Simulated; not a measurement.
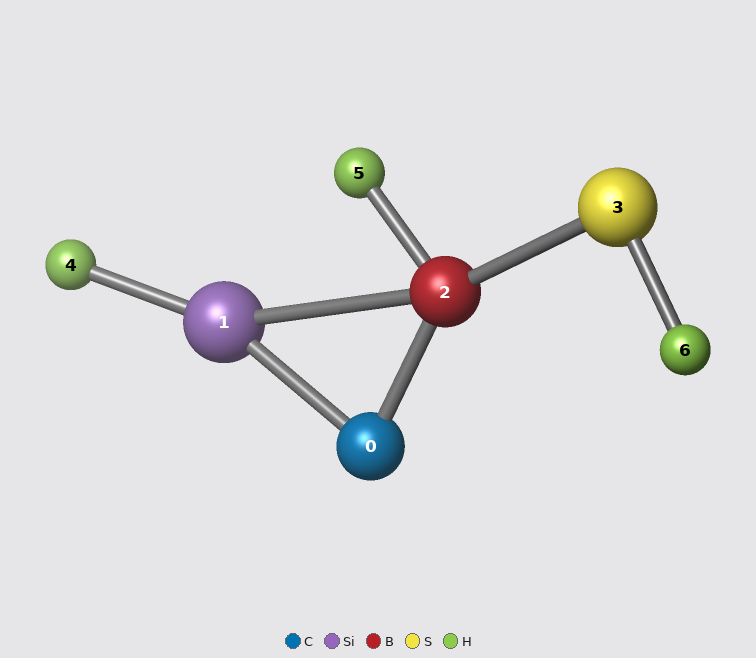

Starting geometry of the run. Atoms are numbered from 0, in the order of the input.

Input file:

```yaml
crystal:
  periodic: [false, false, false]
  atoms:
    - {symbol: C, position_ang: [-1.077925, 0.018960, -0.354996]}
    - {symbol: Si, position_ang: [-1.155354, 1.757127, -0.220011]}
    - {symbol: B, position_ang: [0.291008, 0.211407, 0.115827]}
    - {symbol: S, position_ang: [1.787219, -0.693874, 0.527371]}
    - {symbol: H, position_ang: [-1.667146, 3.059319, 0.022406]}
    - {symbol: H, position_ang: [0.526270, 1.457447, 0.309029]}
    - {symbol: H, position_ang: [1.302787, -1.916733, 0.253839]}
basis:
  gaussian: {orbitals: def2-SVP}
hamiltonian: {xc: pbe, dispersion: d4}
relax: {f_tol: 0.03, max_steps: 250}
```

It was started with:

```sh
dft run in.yaml --threads 2 --pin off --events-out ev --progress --plain --max-ram 4352MiB
```

What the program printed (its end):

```
887 factors; their error is unknown
mean field -20453.05099382 eV, -751.6357604471 hartree, gradient 1.2e-5 eV, S^2 0.000000; 1 other end points of the search recorded, 0 dependent functions left out
the calculation of the forces begins
reference -20453.05102268 eV, -751.6357615075 hartree; 22, 22 occupied and 57, 57 virtual orbitals, 887 factors
Total energy: -20453.23501962 eV, -751.6425232703 hartree
Atom 0 at    -1.109314    -0.197190    -0.390070 Å, force    -0.014678     0.013841    -0.006392 eV/Å
Atom 1 at    -1.273309     1.537373    -0.201793 Å, force     0.002538    -0.023846    -0.000183 eV/Å
Atom 2 at     0.257153     0.335143     0.149979 Å, force     0.008908     0.018392     0.007842 eV/Å
Atom 3 at     1.754576    -0.605084     0.525980 Å, force     0.017882    -0.016774     0.001779 eV/Å
Atom 4 at    -1.347914     3.034890    -0.013788 Å, force    -0.002548     0.008598     0.000244 eV/Å
Atom 5 at     0.516247     1.593302     0.417380 Å, force    -0.009590    -0.002922    -0.004930 eV/Å
Atom 6 at     1.209420    -1.804781     0.165778 Å, force    -0.002513     0.002710     0.001639 eV/Å
Dipole moment:    -0.050248     0.620166     0.069861 e Å
```

The run behind this (7 atoms in its input) took 8 s on 2 threads of Intel Xeon Platinum 8488C. The host was shared, and the program was a development build.
